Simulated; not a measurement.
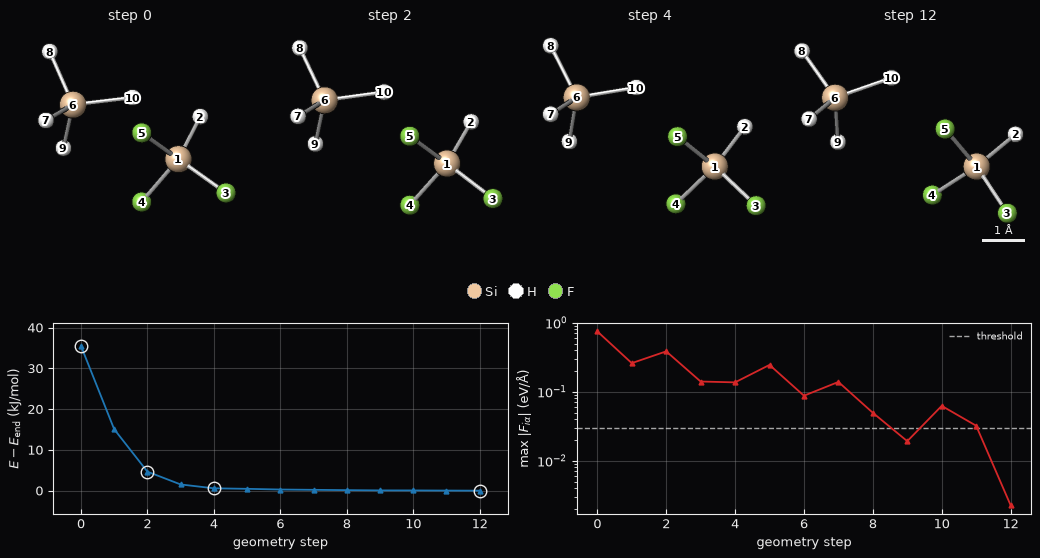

Frames of a relaxation of Si$_{2}$H$_{5}$F$_{3}$, marked on the history of the run. Style: ball-and-stick. Shown from a free direction.

The run was meant to prepare an end point of a later path (reaction) calculation, from a guessed geometry; whether the relaxed structure still is that end point isn't judged here.

These are results of RHF/6-31G*, not measurements. Settings: no spin polarisation; force threshold 0.03 eV/Å; at most 50 steps.

> What happens along the run?

The largest move after the best rigid fit is that of H2, 1.01 Å. By element the largest moves are H 1.01 Å, F 0.60 Å, Si 0.54 Å. Among the contacts that change: Si1–Si6 3.441 → 4.496 Å, Si6–H10 1.465 → 1.477 Å, Si6–H8 1.480 → 1.475 Å, Si1–F3 1.573 → 1.569 Å. After 12 geometry steps the energy has fallen by 35.5 kJ/mol. Largest force component: 0.75 eV/Å at the start, 0.0023 eV/Å at the end. The forces were under the threshold at step 9 (counted from 0), but the run went on from there. From step 0 to 2: H2 moves most (0.34 Å), energy −30.8 kJ/mol. From step 2 to 4: H2 moves most (0.39 Å), energy −4.08 kJ/mol. From step 4 to 12: H2 moves most (0.32 Å), energy −0.58 kJ/mol.

Limits of the set-up: Hartree-Fock leaves out electron correlation.

The run behind this (10 atoms in its input) needed 43 s of wall time on one thread of Arm Neoverse N1, with a peak memory of 0.17 GiB. Launch command: `dft run input.yaml --threads 1 --pin off --max-ram 2048MiB --backend cpu --events-out ev --progress --plain --runs-dir out`. The host was shared, and the program was a development build.
